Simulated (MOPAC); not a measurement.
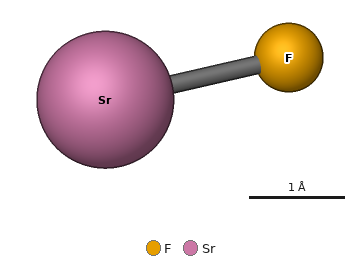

Figure 1. The input geometry (ball-and-stick view, seen at a tilt). Sticks mark near contacts. Bond lengths as drawn: F–Sr 2.08 Å.

**Run report: SrF, energy and gradient calculation**

The run: energy and gradient calculation of SrF, multiplicity 2, SMILES [F][Sr]. Method and program: PM6, unrestricted, COSMO solvent water (MOPAC 23.2.5).

The geometry comes from this level: PBE0-D4/def2-TZVP.

### Input file (input.mop)
```
PM6 CHARGE=0 1SCF DISP EPS=78.4 GRADIENTS UHF DOUBLET RSOLV=2.0 THREADS=1 AUX(PRECISION=6)
PM6 gradient
[F][Sr]
F     0.000000  0    0.000000  0    0.000000  0   0   0   0
Sr    2.081680  1    0.000000  0    0.000000  0   1   0   0
```

Run as:
```bash
mopac input.mop
```

### What the program printed
```
MOPAC v23.2.5
PM6 CALCULATION RESULTS

 *  PM6        - The PM6 Hamiltonian to be used
 *  DOUBLET    - SPIN STATE DEFINED AS A DOUBLET
 *  UHF        - UNRESTRICTED HARTREE-FOCK CALCULATION
 *
 *
 *
 *                 CHARGE ON SYSTEM = 0
 *
 *
 *
 *  EPS=78.4   - USE COSMO IMPLICIT SOLVATION MODEL
 *  RSOLV=  2.000
 *  1SCF       - DO 1 SCF AND THEN STOP
 *  THREADS=1  - MULTI-THREADING NOT USED
 *  AUX        - OUTPUT AUXILIARY INFORMATION
 *  GRADIENTS  - ALL GRADIENTS TO BE PRINTED
 *  DISP       - PRINT DISPERSION AND HYDROGEN BOND ENERGIES
PM6 CHARGE=0 1SCF DISP EPS=78.4 GRADIENTS UHF DOUBLET RSOLV=2.0 THREADS=1 AUX(PRECISION=6)
 PM6 gradient
 [F][Sr]
  ATOM    CHEMICAL      BOND LENGTH      BOND ANGLE     TWIST ANGLE
 NUMBER    SYMBOL       (ANGSTROMS)      (DEGREES)       (DEGREES)
   (I)                     NA:I           NB:NA:I       NC:NB:NA:I       NA    NB    NC
     1       F          0.00000000       0.0000000       0.0000000        0     0     0
     2      Sr          2.08168000  *    0.0000000       0.0000000        1     0     0

          CARTESIAN COORDINATES

    NO.       ATOM           X           Y           Z

     1         F          0.0000      0.0000      0.0000
     2        Sr          2.0817      0.0000      0.0000

           Empirical Formula: F Sr  =     2 atoms

      MOLECULAR POINT GROUP   :   C*v

 DOUBLET STATE CALCULATION

          UHF CALCULATION, NO. OF ALPHA ELECTRONS =    5
                           NO. OF BETA  ELECTRONS =    4

 -------------------------------------------------------------------------------
 PM6 CHARGE=0 1SCF DISP EPS=78.4 GRADIENTS UHF DOUBLET RSOLV=2.0 THREADS=1 AUX(PRECISION=6)
 PM6 gradient
 [F][Sr]

     1SCF WAS SPECIFIED, SO BFGS WAS NOT USED
     SCF FIELD WAS ACHIEVED

                              PM6 CALCULATION

          FINAL HEAT OF FORMATION =        -77.82146 KCAL/MOL =    -325.60500 KJ/MOL

          TOTAL ENERGY            =     -11306.55442 KCAL/MOL = ELECTRONIC ENERGY + CORE-CORE REPULSION + SOLVATION ENERGY
          ENERGY OF ATOMS         =      11228.73296 KCAL/MOL
                              SUM =        -77.82146 KCAL/MOL
          DISPERSION ENERGY       =          0.00000 KCAL/MOL
                              SUM =        -77.82146 KCAL/MOL = FINAL HEAT OF FORMATION

          VAN DER WAALS AREA      =        150.45 SQUARE ANGSTROMS

          TOTAL ENERGY            =       -490.29860 EV
          ELECTRONIC ENERGY       =       -339.87337 EV
          CORE-CORE REPULSION     =       -150.42523 EV

          DIELECTRIC ENERGY       =         -0.34379 EV
          COSMO AREA              =        150.45 SQUARE ANGSTROMS
          COSMO VOLUME            =        172.17 CUBIC ANGSTROMS

          GRADIENT NORM           =         26.97022          =       19.07082 PER ATOM
          IONIZATION POTENTIAL    =          5.902903 EV
          ALPHA SOMO LUMO (EV)    =         -5.903  1.017
          BETA  SOMO LUMO (EV)    =        -12.883 -0.261
          NO. OF ALPHA ELECTRONS  =          5
          NO. OF BETA  ELECTRONS  =          4
          MOLECULAR WEIGHT        =        106.6184         POINT GROUP:  C*v

          MOLECULAR DIMENSIONS (Angstroms)

            Atom       Atom       Distance
           Sr     2    F     1     2.08168
           Sr     2    F     1     0.00000
            F     1   Sr     2     0.00000

          SCF CALCULATIONS        =          2

          WALL-CLOCK TIME         =      0.008 SECONDS
          COMPUTATION TIME        =      0.010 SECONDS

       FINAL  POINT  AND  DERIVATIVES

   PARAMETER     ATOM    TYPE            VALUE        GRADIENT
      1          2 Sr    BOND            2.081680    -26.970216  KCAL/ANGSTROM

  ATOM    CHEMICAL      BOND LENGTH      BOND ANGLE     TWIST ANGLE
 NUMBER    SYMBOL       (ANGSTROMS)      (DEGREES)       (DEGREES)
   (I)                     NA:I           NB:NA:I       NC:NB:NA:I       NA    NB    NC
     1       F          0.00000000       0.0000000       0.0000000        0     0     0
     2      Sr          2.08168000  *    0.0000000       0.0000000        1     0     0

                             CARTESIAN COORDINATES

   1    F        0.000000000     0.000000000     0.000000000
   2   Sr        2.081680000     0.000000000     0.000000000

           Empirical Formula: F Sr  =     2 atoms

      MOLECULAR POINT GROUP   :   C*v

          ALPHA EIGENVALUES
 -35.96544 -13.10670 -13.10357 -12.89435  -5.90290   1.01717   1.01899   2.26608

           BETA EIGENVALUES
 -35.94866 -13.10978 -13.10665 -12.88256  -0.26079   1.59511   1.59693   2.81326

              NET ATOMIC CHARGES AND DIPOLE CONTRIBUTIONS

  ATOM NO.   TYPE          CHARGE      No. of ELECS.   s-Pop       p-Pop
    1          F          -0.655442        7.6554     1.96724     5.68820
    2         Sr           0.655442        1.3446     0.83895     0.50561
 DIPOLE           X         Y         Z       TOTAL
 POINT-CHG.     6.554     0.000     0.000     6.554
 HYBRID        -2.211     0.002    -0.004     2.211
 SUM            4.342     0.002    -0.004     4.342

          ATOMIC ORBITAL ELECTRON POPULATIONS

     Atom    s        px        py        pz
    1  F   1.96724   1.74231   1.97295   1.97294
    2 Sr   0.83895   0.45150   0.02705   0.02706

                    (SZ)    =    0.500000
                    (S**2)  =    0.750103

          ATOMIC ORBITAL SPIN POPULATIONS

    Atom   Total    s     px     py     pz
         Atomic
    1  F  0.0007 -0.000  0.004 -0.002 -0.002
    2 Sr  0.9993  0.717  0.279  0.002  0.002

 *                    *
 * JOB ENDED NORMALLY *
 *                    *

 TOTAL JOB TIME:             0.02 SECONDS

 == MOPAC DONE ==
```

### Summary

| quantity | value |
| --- | --- |
| outcome | converged |
| total energy | −18.018141 hartree |
| dispersion energy | 0.000000 hartree |
| heat of formation | −77.82 kcal/mol |
| basis functions | 8 |
| ⟨S²⟩ | 0.750 |
| dipole moment | 4.34 D |
| hardware | 1 thread of Arm Neoverse N1, 54 GiB of memory available, shared host |
| peak memory | 0.11 GiB |

### Remarks

MOPAC's energies along a path are heats of formation.
